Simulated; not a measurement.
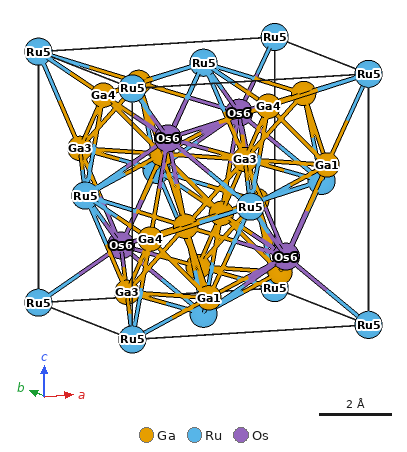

Starting structure of solid Ga4OsRu (built on the HoCdCu4 type). Style: ball-and-stick. Shown: the conventional cell (4 times the calculation's cell), slightly off an axis. Lengths and directions refer to the drawn axes.

Case: HoCdCu4 type (F-43m, No. 216).

The calculation used DFT PBE, scalar-relativistic, plane waves, PAW.

Input
```yaml
crystal:
  lattice:
    - [0.0, 3.5591977973, 3.5591977973]
    - [3.5591977973, 0.0, 3.5591977973]
    - [3.5591977973, 3.5591977973, 0.0]
  atoms:
    - { symbol: Ga, position: [0.62577, 0.12269, 0.62577] }
    - { symbol: Ga, position: [0.62577, 0.62577, 0.12269] }
    - { symbol: Ga, position: [0.62577, 0.62577, 0.62577] }
    - { symbol: Ga, position: [0.12269, 0.62577, 0.62577] }
    - { symbol: Ru, position: [0.0, 0.0, 0.0] }
    - { symbol: Os, position: [0.25, 0.25, 0.25] }
basis:
  ecutwfc: 420
kpoints:
  mp_grid: { grid: [10, 10, 10] }
hamiltonian:
  xc: pbe
scf:
  occupations: { method: gaussian, width: 0.1 }
output:
  forces: true
  stress: true
  eigenvalues: true
relax:
  adjacent_minimum: "off"
  f_tol: 0.01
  max_steps: 80
  cell: { stress_tol: 0.05 }
```

Run as
```bash
dft run input.yaml --threads 1 --pin off --max-ram 2560MiB --backend cpu --events-out ev --progress --plain --runs-dir out
```

Question: What does the optimiser find from here?

Answer: The largest moves relative to the cell, 0.007 Å, are those of Ga1, Ga2, Ga3 and Ga4. Ga1 goes along [1 −1 −1]. Ru and Os stay in place. Cell: a = b = c 7.118 → 7.064 Å (−0.8 %). Volume −2.3 %. Near-neighbour distances that change, for instance: Ga1–Ga2 2.532 → 2.502 Å, Ga1–Os6 2.953 → 2.929 Å, Ru5–Os6 3.082 → 3.059 Å, Ga1–Ru5 2.949 → 2.928 Å. The space group stays F-43m (No. 216). Over 2 accepted moves (3 points after the start) the energy falls by 4.0 meV per atom. The largest force component goes from 0.14 to 0.0068 eV/Å. Pressure: −3.13 GPa at the start and 0.00 GPa at the end. At 1 point the geometry stayed and the basis and grid were re-selected for the new cell (energy shift of 0.2 meV per atom at most each time).

Step by step:

| step | E − E(0), meV/atom | largest force component, eV/Å | pressure, GPa | volume, Å³/atom | note |
| --- | --- | --- | --- | --- | --- |
| 0 | 0.00 | 0.1436 | -3.13 | 15.029 |  |
| 1 | -4.14 | 0.0114 | 0.59 | 14.626 |  |
| 2 | -4.22 | 0.0068 | -0.01 | 14.686 |  |
| 3 | -4.03 | 0.0068 | 0.00 | 14.686 | same geometry, new basis |

The structure at the end:

```xyz
6
Lattice="0.0000 3.5319 3.5319 3.5319 0.0000 3.5319 3.5319 3.5319 0.0000" Properties=species:S:1:pos:R:3 pbc="T T T"
Ga    2.6473    4.4165    2.6473
Ga    2.6473    2.6473    4.4165
Ga    4.4165    4.4165    4.4165
Ga    4.4165    2.6473    2.6473
Ru    7.0638    7.0638    7.0638
Os    1.7659    1.7659    1.7659
```

Cost: the PBE cell relaxation behind this (6 atoms in its input) took 1.8 min on one thread of Arm Neoverse V1, with a peak memory of 0.43 GiB. The host was shared, so the time is rough. The program was a development build.
